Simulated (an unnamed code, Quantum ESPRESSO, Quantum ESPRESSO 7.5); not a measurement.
**2H-ZrCl2, 1 layer: capacitance across a vacuum gap**

How does the Fermi level of 2H-ZrCl2, 1 layer move as charge is added against a counter-electrode?

Method: plane-wave DFT, PBEsol, GBRV ultrasoft pseudopotentials (geometry by the unnamed code with PAW datasets; geometry under PBE), in Quantum ESPRESSO 7.5.

## Step 1: The structure

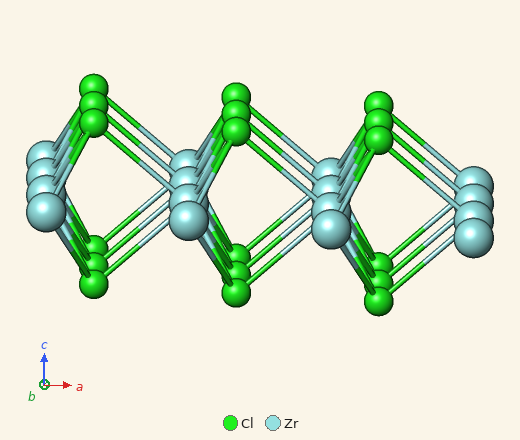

The starting structure, seen nearly edge on (chlorine green, zirconium light teal). 3×3×1 cells are drawn. Bonds to atoms that aren't drawn are left out. Some periodic images of atoms are drawn too.

The cell holds 3 atoms: 2 Cl and 1 Zr. Its edges and angles: a = 3.561 Å, b = 3.561 Å, c = 19.508 Å, α = 90.0°, β = 90.0°, γ = 120.0°. It derives from ZrCl2. Vacuum lies along c.

This sheet is a model structure: its symmetry is held, and its stability is not tested here.

## Step 2: Geometry from the unnamed code

The geometry comes first, from a plane-wave PAW code, so that the later runs on this slab share one structure.

File input.yaml:

```yaml
crystal:
  lattice:
    - [3.5607, 0.0, 0.0]
    - [-1.78035, 3.0836566553, 0.0]
    - [0.0, 0.0, 19.5084534599]
  atoms:
    - { symbol: Cl, position: [0.3333333333, 0.6666666667, 0.4100786368] }
    - { symbol: Zr, position: [0.0, 0.0, 0.5] }
    - { symbol: Cl, position: [0.3333333333, 0.6666666667, 0.5899213632] }
kpoints:
  mp_grid: { grid: [12, 12, 1] }
hamiltonian:
  xc: pbe
scf:
  occupations: { method: fermi_dirac, width: 0.05 }
  convergence: { dr2_threshold: 1.0e-08 }
efield:
  axis: 3
  dipole_correction: true
  ramp_position: 0.97
  ramp_width: 0.04
relax:
  f_tol: 0.01
  cell: { fix: [c, alpha, beta] }
output:
  write_potential: true
  write_density: true
  volumetric_format: npy
```

Launch:

```bash
$ dft run input.yaml --threads 4 --pin off --max-ram 8192MiB --backend cpu --events-out ev --progress --plain --runs-dir out
```

Numbers of over 12 decimals in the logs are rounded to 6 here.

The log of the run:

```text
Warning: relax.cell: scf.convergence.dr2_threshold = 1e-8 eV is looser than the 3e-10 eV advised for a relaxation that steers and ends on the stress (1e-10 eV for each atom of the cell: 3). What an SCF threshold leaves in a stress goes as its square root, and in the free energy as the threshold itself, and one threshold admits the most on a small cell: [figures from the program's tests cut] Set scf.convergence.dr2_threshold to 3e-10 eV or tighter. The threshold is an SCF's pass mark: one that does not reach it within its budget of iterations ends unconverged, or closes short of it on a stop that the run arms, and scf.convergence.dr2_threshold's page says what that costs each kind of run
Engine: dft, aarch64-unknown-linux-gnu
Pseudopotentials: kind: paw
Pseudopotential: Cl, paw, valence charge 7, recommended cutoff 420 eV (normal), Cl.paw
Pseudopotential: Zr, paw, valence charge 12, recommended cutoff 420 eV (normal), Zr.paw
Functional definition: PBE
  parameter kappa = 0.804
  parameter beta = 0.066725
  exchange = pbe_x(kappa = kappa, mu = beta*pi^2/3)
  correlation = pbe_c(beta = beta)
Crystal: 3 atoms, lattice volume = 214.202 Å³
Basis set: ecut = 420 eV, 4115 PW (Γ), exchange–correlation on 48×48×270 points (8 copies of the dense FFT grid, shifted against one another)
Bands: 17, of which v1, the nominal top of the filled ones, is band 13 counted from 1 (12 counted from 0)
Symmetry: 6 space group operations
k-points: 19 of 144 (time reversal used)
Non-local potential: Cl, projectors of the file, l = 0: 2, l = 1: 2, l = 2: 2
Non-local potential: Zr, projectors of the file, l = 0: 3, l = 1: 2, l = 2: 2, l = 3: 2
PAW form: soft (Blöchl's): semilocal exchange-correlation on the pseudo side does not see the compensation charge
PAW one-centre angular grid: Cl, 110 points (default); XC on 64 Gauss nodes
PAW one-centre angular grid: Zr, 590 points (default); XC on 64 Gauss nodes
Initial density: superposition of atomic densities (neutral atoms: chi_scale 0, normalization atom), corrected by the library's trained network
Initial wavefunctions: pseudopotential atomic-orbital guess
Functional: x = pbe(κ = 0.804, μ = 0.219515), c = pbe(β = 0.066725)
SCF iter   1: F=—  HF=-6347.688957 eV  |F-HF|=—  |Δ(HF+E_count)|=         —  Δρ=2.61e-3  dr2=2.60e-2  ethr=1.77e-3  p=0.000 e·Å  D=2.98e-4 V/Å  ΔV_dip=-0.01 eV  dr2_dipole=3.60e-7  V_vac-E_F(+/−)=3.94/3.95 eV  ⟨swp⟩=7.2  Hψ=1909  notcnv=0
efield: sawtooth ramp at fractional position 0.9700 (set: `efield.ramp_position`, or a place that a band, a saddle search or an elastic batch's reference lends), width 0.0400; the density the first Hamiltonian is built on has a dipole p = 0.000 e·Å; the dipole correction subtracts the counter field D = 2.98e-4 V/Å, which shifts the + side's vacuum level by -0.01 eV against the − side's; the planar-averaged density in the ramp window peaks in size at 3.4e-5 e/Å³
preconditioner: auto → none  [insulator: Δε(μ)=0.985 eV  Ē_g=9.311 eV  σ=0.050 eV  W_gap=1.00  n_scr=10 (ndim 8)  ℏωp=10.8 eV  f_vac=0.648  D(μ)=0.00/eV (n_scr^D=0)  ε∞_Penn≈2.3]
SCF iter   2: F=—  HF=-6347.693276 eV  |F-HF|=—  |Δ(HF+E_count)|=   4.32e-3  Δρ=1.93e-3  dr2=2.55e-2  ethr=9.99e-5  p=-0.000 e·Å  D=-9.18e-5 V/Å  ΔV_dip=0.00 eV  dr2_dipole=6.46e-7  V_vac-E_F(+/−)=3.66/3.66 eV  ⟨swp⟩=2.9  Hψ=867  notcnv=0
SCF iter   3: F=—  HF=-6347.688072 eV  |F-HF|=—  |Δ(HF+E_count)|=   5.20e-3  Δρ=8.06e-4  dr2=5.32e-4  ethr=9.79e-5  p=0.000 e·Å  D=1.61e-4 V/Å  ΔV_dip=-0.00 eV  dr2_dipole=1.30e-7  V_vac-E_F(+/−)=3.83/3.83 eV  ⟨swp⟩=2.0  Hψ=529  notcnv=0
SCF iter   4: F=—  HF=-6347.689664 eV  |F-HF|=—  |Δ(HF+E_count)|=   1.59e-3  Δρ=2.41e-4  dr2=7.51e-5  ethr=2.05e-6  p=-0.000 e·Å  D=-2.18e-4 V/Å  ΔV_dip=0.00 eV  dr2_dipole=1.14e-6  V_vac-E_F(+/−)=3.83/3.83 eV  ⟨swp⟩=2.3  Hψ=533  notcnv=0
SCF iter   5: F=—  HF=-6347.689866 eV  |F-HF|=—  |Δ(HF+E_count)|=   2.02e-4  Δρ=5.93e-5  dr2=1.69e-5  ethr=2.89e-7  p=0.001 e·Å  D=4.56e-4 V/Å  ΔV_dip=-0.01 eV  dr2_dipole=4.28e-6  V_vac-E_F(+/−)=3.83/3.84 eV  ⟨swp⟩=2.3  Hψ=566  notcnv=0
SCF iter   6: F=—  HF=-6347.689868 eV  |F-HF|=—  |Δ(HF+E_count)|=   2.33e-6  Δρ=3.93e-5  dr2=1.01e-5  ethr=6.49e-8  p=-0.000 e·Å  D=-3.64e-4 V/Å  ΔV_dip=0.01 eV  dr2_dipole=2.73e-6  V_vac-E_F(+/−)=3.84/3.84 eV  ⟨swp⟩=2.3  Hψ=502  notcnv=0
SCF iter   7: F=—  HF=-6347.689870 eV  |F-HF|=—  |Δ(HF+E_count)|=   1.63e-6  Δρ=1.57e-5  dr2=1.27e-6  ethr=3.89e-8  p=-0.000 e·Å  D=-1.25e-4 V/Å  ΔV_dip=0.00 eV  dr2_dipole=3.28e-7  V_vac-E_F(+/−)=3.84/3.84 eV  ⟨swp⟩=2.0  Hψ=376  notcnv=0
SCF iter   8: F=—  HF=-6347.689927 eV  |F-HF|=—  |Δ(HF+E_count)|=   5.68e-5  Δρ=3.49e-6  dr2=4.66e-8  ethr=4.88e-9  p=-0.000 e·Å  D=-2.24e-5 V/Å  ΔV_dip=0.00 eV  dr2_dipole=1.02e-8  V_vac-E_F(+/−)=3.84/3.84 eV  ⟨swp⟩=2.0  Hψ=422  notcnv=0
SCF iter   9: F=-6347.689927 eV  HF=-6347.689927 eV  |F-HF|=1.48e-8  |Δ(HF+E_count)|=   4.11e-8  Δρ=6.91e-7  dr2=1.30e-9  ethr=3.85e-11  p=-0.000 e·Å  D=-3.76e-6 V/Å  ΔV_dip=0.00 eV  dr2_dipole=2.86e-10  V_vac-E_F(+/−)=3.84/3.84 eV  ⟨swp⟩=9.4  Hψ=2184  notcnv=0
SCF 1 converged in 9 iterations: F = -6347.689927 eV  dr2 = 1.30e-9
  greatest PAW one-centre occupation: 0.995 electrons in one spin orbital (limit 2), on the Zr atom at site 1 (counted from 0), in its partial waves of l = 0
relax step   1: F+E_penalty+E_count = -6347.68992683 eV  Δ(F+E_penalty+E_count) = +0.000e0 eV  max|allowed force component| = 7.271e-1 eV/Å  Δτ_max = 0.0000 Å  P = -2.285 GPa  Ω = 214.202 Å³  fix = [c, alpha, beta]  reactions: c -1.908 GPa  (9 SCF iters, accepted)
Crystal: 3 atoms, lattice volume = 194.939 Å³
Basis set: ecut = 420 eV, 3821 PW (Γ), exchange–correlation on 48×48×270 points (8 copies of the dense FFT grid, shifted against one another)
Initial density: handed on by an earlier stage of this run
Initial wavefunctions: those handed on with the density
iter 1 solved again at ethr=1.57e-3 eV; its pass at ethr=3.10e-3 eV (dr2=4.09e-1 eV) is discarded
SCF iter   1: F=—  HF=-6347.898407 eV  |F-HF|=—  |Δ(HF+E_count)|=         —  Δρ=7.07e-3  dr2=4.10e-1  ethr=1.57e-3  p=-0.000 e·Å  D=-5.17e-6 V/Å  ΔV_dip=0.00 eV  dr2_dipole=8.60e-10  V_vac-E_F(+/−)=4.13/4.13 eV  ⟨swp⟩=1.2  Hψ=2408  notcnv=0
[...]
SCF iter   8: F=—  HF=-6347.865700 eV  |F-HF|=—  |Δ(HF+E_count)|=   1.03e-6  Δρ=9.11e-6  dr2=1.10e-6  ethr=1.21e-8  p=0.000 e·Å  D=1.27e-4 V/Å  ΔV_dip=-0.00 eV  dr2_dipole=3.32e-7  V_vac-E_F(+/−)=3.64/3.64 eV  ⟨swp⟩=2.0  Hψ=378  notcnv=0
SCF iter   9: F=—  HF=-6347.865700 eV  |F-HF|=—  |Δ(HF+E_count)|=   2.05e-7  Δρ=2.17e-6  dr2=5.14e-8  ethr=4.24e-9  p=0.000 e·Å  D=2.67e-5 V/Å  ΔV_dip=-0.00 eV  dr2_dipole=1.53e-8  V_vac-E_F(+/−)=3.64/3.64 eV  ⟨swp⟩=2.0  Hψ=384  notcnv=0
SCF iter  10: F=-6347.865700 eV  HF=-6347.865700 eV  |F-HF|=6.03e-10  |Δ(HF+E_count)|=   9.27e-9  Δρ=3.43e-7  dr2=6.01e-10  ethr=3.85e-11  p=0.000 e·Å  D=2.17e-6 V/Å  ΔV_dip=-0.00 eV  dr2_dipole=1.26e-10  V_vac-E_F(+/−)=3.64/3.64 eV  ⟨swp⟩=9.9  Hψ=2220  notcnv=0
SCF 3 converged in 10 iterations: F = -6347.865700 eV  dr2 = 6.01e-10
relax step   3: F+E_penalty+E_count = -6347.86569985 eV  Δ(F+E_penalty+E_count) = -5.923e-2 eV  max|allowed force component| = 1.730e-1 eV/Å  Δτ_max = 0.1001 Å  P = -0.213 GPa  Ω = 195.800 Å³  energy of the carried Pulay correction = +3.411e-4 eV  fix = [c, alpha, beta]  reactions: c -0.491 GPa  (10 SCF iters, accepted)
[...]
relax step   4: F+E_penalty+E_count = -6347.86960079 eV  Δ(F+E_penalty+E_count) = -3.901e-3 eV  max|allowed force component| = 1.545e-2 eV/Å  Δτ_max = 0.0245 Å  P = -0.066 GPa  Ω = 197.288 Å³  energy of the carried Pulay correction = +3.124e-4 eV  fix = [c, alpha, beta]  reactions: c -0.043 GPa  (8 SCF iters, accepted)
[...]
relax step   5: F+E_penalty+E_count = -6347.86972654 eV  Δ(F+E_penalty+E_count) = -1.258e-4 eV  max|allowed force component| = 1.957e-3 eV/Å  Δτ_max = 0.0002 Å  P = +0.007 GPa  Ω = 196.765 Å³  energy of the carried Pulay correction = +3.225e-4 eV  fix = [c, alpha, beta]  reactions: c +0.005 GPa  (6 SCF iters, accepted)
Initial wavefunctions: pseudopotential atomic-orbital guess (no wavefunctions were taken with the density)
iter 1 solved again at ethr=4.24e-7 eV; its pass at ethr=3.10e-3 eV (dr2=1.10e-4 eV) is discarded
SCF iter   1: F=—  HF=-6347.869497 eV  |F-HF|=—  |Δ(HF+E_count)|=         —  Δρ=3.08e-5  dr2=2.03e-7  ethr=4.24e-7  p=-0.000 e·Å  D=-6.84e-6 V/Å  ΔV_dip=0.00 eV  dr2_dipole=8.48e-10  V_vac-E_F(+/−)=3.58/3.58 eV  ⟨swp⟩=4.2  Hψ=3067  notcnv=0
efield: sawtooth ramp at fractional position 0.9700 (set: `efield.ramp_position`, or a place that a band, a saddle search or an elastic batch's reference lends), width 0.0400; the density the first Hamiltonian is built on has a dipole p = -0.000 e·Å; the dipole correction subtracts the counter field D = -6.84e-6 V/Å, which shifts the + side's vacuum level by +0.00 eV against the − side's; the planar-averaged density in the ramp window peaks in size at 5.4e-8 e/Å³
preconditioner: auto → none  [insulator: Δε(μ)=1.022 eV  Ē_g=10.020 eV  σ=0.050 eV  W_gap=1.00  n_scr=12 (ndim 8)  ℏωp=11.2 eV  f_vac=0.654  D(μ)=0.00/eV (n_scr^D=0)  ε∞_Penn≈2.3]
SCF iter   2: F=—  HF=-6347.869445 eV  |F-HF|=—  |Δ(HF+E_count)|=   5.26e-5  Δρ=1.53e-5  dr2=5.91e-8  ethr=7.80e-10  p=0.000 e·Å  D=1.29e-5 V/Å  ΔV_dip=-0.00 eV  dr2_dipole=3.76e-9  V_vac-E_F(+/−)=3.58/3.58 eV  ⟨swp⟩=2.8  Hψ=661  notcnv=0
SCF iter   3: F=—  HF=-6347.869445 eV  |F-HF|=—  |Δ(HF+E_count)|=   2.14e-7  Δρ=5.52e-6  dr2=3.20e-7  ethr=2.27e-10  p=-0.000 e·Å  D=-6.70e-5 V/Å  ΔV_dip=0.00 eV  dr2_dipole=9.20e-8  V_vac-E_F(+/−)=3.58/3.58 eV  ⟨swp⟩=2.0  Hψ=551  notcnv=0  recentre
SCF iter   4: F=-6347.869445 eV  HF=-6347.869445 eV  |F-HF|=2.84e-10  |Δ(HF+E_count)|=   5.85e-8  Δρ=1.31e-6  dr2=1.87e-9  ethr=3.85e-11  p=0.000 e·Å  D=2.70e-6 V/Å  ΔV_dip=-0.00 eV  dr2_dipole=1.64e-10  V_vac-E_F(+/−)=3.58/3.58 eV  ⟨swp⟩=9.2  Hψ=2602  notcnv=0
SCF 6 converged in 4 iterations: F = -6347.869445 eV  dr2 = 1.87e-9
relax step   6: F+E_penalty+E_count = -6347.86944475 eV  Δ(F+E_penalty+E_count) = +2.818e-4 eV  max|allowed force component| = 2.182e-3 eV/Å  Δτ_max = 0.0000 Å  P = +0.007 GPa  Ω = 196.765 Å³  fix = [c, alpha, beta]  reactions: c +0.006 GPa  stress off target by 7.25e-3 GPa on what of the cell is left free  SCF on the basis re-selected at this cell (its energy is not comparable with the rows above)  (4 SCF iters)
basis re-selected at this cell: Δ(F+E_penalty+E_count) = +2.818e-4 eV, ΔP = -0.000 GPa vs the last step (what re-selecting the basis moved, of the pressure what is left beyond the Pulay correction that the steps carried, after the strain that the cell walked since its last selection, with what the two solves' SCF thresholds leave and, on support functions, any second-order correction that the steps lacked; it is no m [...]
WARN: The output density's exchange-correlation potential varies sharply where the density is thin. Do not read a vacuum level from v_tot or v_xc, or from such a field of the output density. On a cell that repeats whose density bears no net charge and no dipole along the vacuum's axis use v_es (v_loc + v_h of the components); under efield.dipole_correction with no amplitude use v_es + v_field, which holds any externa [...]
SCF converged after 4 iterations
Free energy (F): -6347.869445 eV
Harris-Foulkes:  -6347.869445 eV  (|F-HF|=2.84e-10)
Internal energy: -6347.869442 eV  (E = F + TS)
E sigma→0 (E₀):  -6347.869443 eV
Entropy (-TS):   -0.000003 eV (-0.001 meV/atom)
Fermi energy:    0.849923 eV
Dipole field:    D = -0.000015 V/Å  (p = -0.000016 e·Å, saw-weighted, corrected)
Work function:   Φ+ = 3.5792 eV   Φ− = 3.5789 eV
Levels:          The Fermi level and band energies are counted from a zero that moves with the ramp; work functions are not
--- Per-component energies (eV) ---
  E_band       = -392.565747
  E_kinetic    = 657.220328
  E_local      = -12431.456925  (includes V_loc(G=0)·N_el)
  E_nonlocal   = 136.451996
  E_hartree    = 5877.660333
  E_xc         = -376.786522
  E_vxc        = -436.286472  (∫ρ·V_xc dr)
  E_paw        = -4272.455230  (= ΣΔE_a)
  E_vpaw       = -73.813953  (= ΣTr[D̂ρ^β])
  E_aug_tail   = 0.000205  (compensation charges beyond the density's cutoff)
  E_efield     = 0.000000  (sawtooth field / dipole correction)
  E_vefield    = 0.000074  (∫n·V_field dr)
  E_ewald      = 4061.496374
  E_smearing   = -0.000003  (= −TS)
  E_closure    = -0.000000  (closes the sum)
  Σ components = -6347.869445   (vs F -6347.869445, Δ=0.00e0)
--- Forces (eV/Å), atoms counted from 1 ---
  atom   1  Cl     0.00000000     0.00000000    -0.00217937
  atom   2  Zr     0.00000000     0.00000000     0.00000640
  atom   3  Cl     0.00000000     0.00000000     0.00218117
  max |Σ_I F_I| component: 8.19e-6 eV/Å
--- Stress (GPa, compression-positive) ---
        0.007249       0.000000      -0.000000
        0.000000       0.007249      -0.000000
       -0.000000      -0.000000       0.006111
  P = ⅓ Tr σ = 0.0069 GPa (0.069 kbar)
--- Band table (eV; the first three rows and the last of 19) ---
  k-point 0: bands = [... 9 lower, -4.1529, -3.9100, -3.9100, -0.1286, 1.5681, 1.5681, 2.3896, 2.3896]
  k-point 1: bands = [... 9 lower, -4.1470, -4.0248, -3.9880, -0.1355, 1.4894, 1.6457, 2.3332, 2.4908]
  k-point 2: bands = [... 9 lower, -4.2780, -4.1879, -4.1372, -0.2231, 1.4606, 1.8942, 2.3175, 2.7418]
  k-point 18: bands = [... 9 lower, -5.5397, -5.1869, -4.8125, 0.3847, 2.4552, 2.7642, 3.2029, 4.0153]
--- Relaxed structure (5 steps of the walk, 5 accepted, 1 SCFs on fresh bases) ---
  F+E_penalty+E_count = -6347.86944475 eV   max|allowed force component| = 2.182e-3 eV/Å   (the final SCF, on the basis selected at the relaxed cell)
  cell:  # Å, volume = 196.7645 Å³
    - [3.412689, 0.0, 0]
    - [-1.706344, 2.955475, 0]
    - [0, 0, 19.5084534599]
  atoms:
    - { symbol: Cl, position: [0.333333, 0.666667, 0.412251] }
    - { symbol: Zr, position: [0, -2.8783559898885956e-17, 0.500000] }
    - { symbol: Cl, position: [0.333333, 0.666667, 0.587749] }
```

Elapsed: 10 s, on 4 threads of Arm Neoverse V1, shared host; peak memory 0.46 GiB; 38 s of CPU time.

The steps of the relaxation:

| step | energy less that of the first step (eV) | largest force component (eV/Å) | pressure (GPa) | volume (Å³) |
| --- | --- | --- | --- | --- |
| 1 | 0.0000 | 0.7271 | -2.28 | 214.20 |
| 2 | -0.1165 | 0.7791 | 1.48 | 194.94 |
| 3 | -0.1758 | 0.1730 | -0.21 | 195.80 |
| 4 | -0.1797 | 0.0155 | -0.07 | 197.29 |
| 5 | -0.1798 | 0.0020 | 0.01 | 196.76 |
| 6* | -0.1795 | 0.0022 | 0.01 | 196.76 |

Relaxation steps marked * repeat the geometry before them on a plane-wave basis chosen anew for their cell, so energy and pressure can jump there.

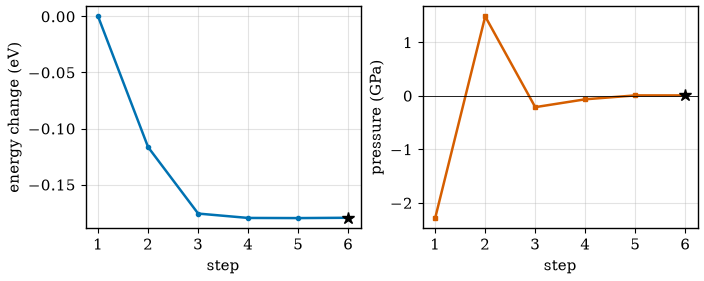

Energy and pressure along the relaxation. Stars mark steps on a basis chosen anew.

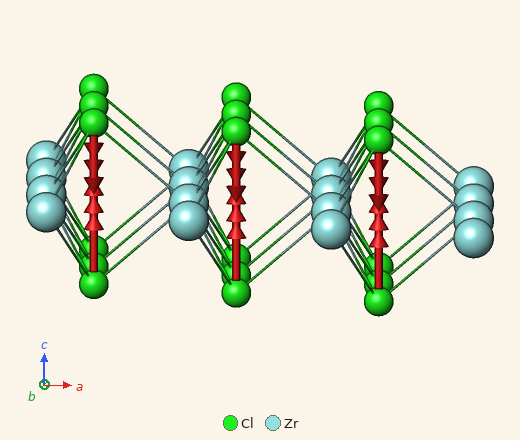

Displacements in the relaxation, exaggerated, measured against the changing cell; the longest in the cell stands for 0.04 Å. Bonds to atoms that aren't drawn are left out. 3×3×1 cells are drawn. Some periodic images of atoms are drawn too.

| cell as run | before | after | change |
| --- | --- | --- | --- |
| a (Å) | 3.561 | 3.413 | -4.2 % |
| b (Å) | 3.561 | 3.413 | -4.2 % |

The atoms that moved most (Å, along periodic axes as changes of fractional coordinates times the final cell, across vacuum about the mean position):

| atom | dx | dy | dz | length |
| --- | --- | --- | --- | --- |
| Cl1 | 0.000 | 0.000 | 0.042 | 0.042 |
| Cl3 | 0.000 | 0.000 | -0.042 | 0.042 |

The relaxed structure:

```xyz
3
Lattice="3.4127 0.0000 0.0000 -1.7063 2.9555 0.0000 0.0000 0.0000 19.5085" Properties=species:S:1:pos:R:3
Cl    0.0000    1.9703    8.0424
Zr    0.0000    0.0000    9.7542
Cl    0.0000    1.9703   11.4661
```

This step gave:

```
free energy                                                      : -6347.8694 eV
Fermi energy                                                     : 0.8499 eV
gap by band count                                                : 1.022 eV
symmetry operations                                              : 6
dipole along the normal                                          : -1.59e-5 e·Å
vacuum level at the upper face over a Fermi level inside the gap : 3.579 eV
vacuum level at the lower face over a Fermi level inside the gap : 3.579 eV
```

(Part 1 of 4 ends here.)

[Logs are printed without paths, hosts, clocks, repeated set-up lines and the standing remarks that a program may print on its own settings, such as how far it seeks lower states.]

[Hosts, paths, dates, database ids (printed as entryN), source tags and the programs' standing remarks are cut or masked in the printed files.]

[Maps of the electrostatic potential energy from the unnamed code leave out the sawtooth potential of an applied field or a dipole correction, so their vacuum need not be flat; planar profiles and work functions include it.]
